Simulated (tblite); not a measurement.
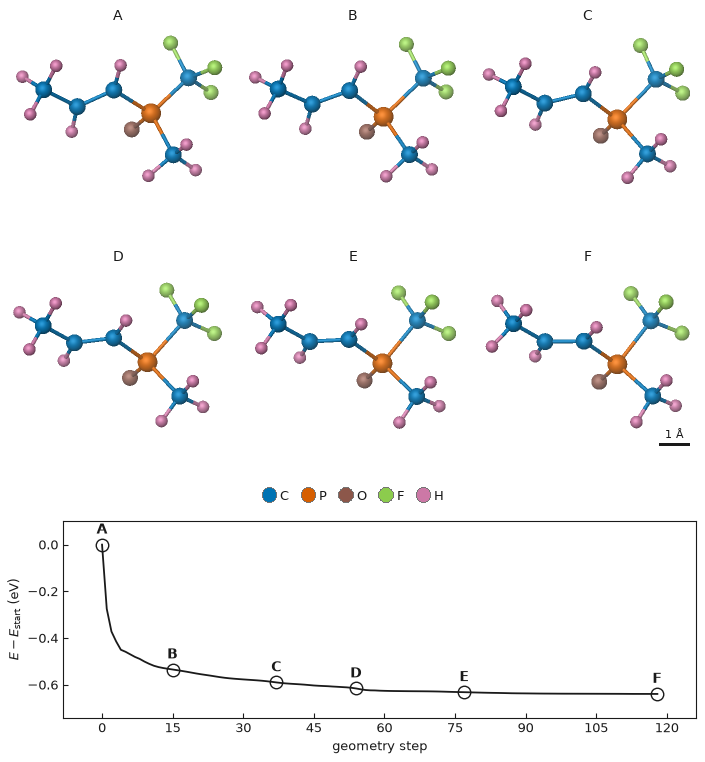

Frames of a relaxation of C5H8F3OP, marked on the history of the run. The picture is a ball-and-stick view, seen at a tilt.

These are results of tblite 0.8.0, GFN2-xTB geometry optimisation, gas phase, not measurements. 

Describe the path.

Answer. The atom that moves furthest after the best rigid fit is an H atom (0.81 Å). By element the largest moves are H 0.81 Å, F 0.67 Å, O 0.39 Å, P 0.36 Å, C 0.36 Å. Some distances before and after: C–P 1.808 → 1.894 Å, C–F 1.384 → 1.343 Å, O–P 1.498 → 1.460 Å, C–F 1.370 → 1.335 Å. Among the angles between lasting bonds that change: C–P–C 111.5° → 100.4°, C–P–C 111.6° → 101.3°, C–P–O 107.9° → 116.0°. Groups turn about C–P by about 35°. Over 118 geometry steps the energy falls by 0.639 eV. Cost: 0.74 s on 1 thread of Arm Neoverse V2, on a shared host. From step 0 to 15: an H atom moves most (0.19 Å), energy −0.535 eV. From step 15 to 37: F and H atoms move most (0.27 Å), energy −0.055 eV. From step 37 to 54: an H atom moves most (0.30 Å), energy −0.026 eV. From step 54 to 77: an H atom moves most (0.20 Å), energy −0.016 eV. From step 77 to 118: an H atom moves most (0.27 Å), energy −0.008 eV.

```tsv
step	E − E(0), eV
0	0.0000
1	-0.2747
2	-0.3720
3	-0.4145
4	-0.4501
5	-0.4588
6	-0.4698
7	-0.4807
8	-0.4892
9	-0.5005
10	-0.5101
16	-0.5376
21	-0.5548
27	-0.5721
33	-0.5811
38	-0.5921
44	-0.6012
50	-0.6086
55	-0.6194
61	-0.6264
67	-0.6277
73	-0.6296
78	-0.6322
84	-0.6349
90	-0.6369
95	-0.6377
101	-0.6382
107	-0.6386
112	-0.6390
118	-0.6392
```
